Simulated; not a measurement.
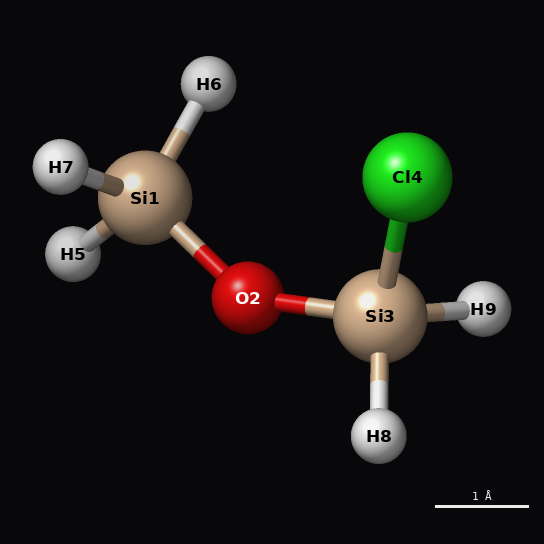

Source: calculation with the program.

Numbered structure. Geometry: moved along internal coordinates away from the minimum.

How are the neighbours of atom 2 arranged?

Answer. O2 has 2 neighbours (Si1 at 1.64, Si3 at 1.62 Å); the arrangement is bent.

Describe the coordination of atom 1.

Answer. Si1 has 4 neighbours (O2 at 1.64, H5 at 1.49, H6 at 1.48, H7 at 1.48 Å); the arrangement is tetrahedral.

What is the geometry at Si3?

Answer. Si3 has 4 neighbours (O2 at 1.62, Cl4 at 2.05, H8 at 1.48, H9 at 1.48 Å); the arrangement is tetrahedral.

What is the dihedral angle Si1–O2–Si3–Cl4?

Answer. 33° in size, that is gauche.

Cost: the run behind this (9 atoms in its input) took 1 s (wall time) on 4 threads (processor not recorded). The program was a development build.
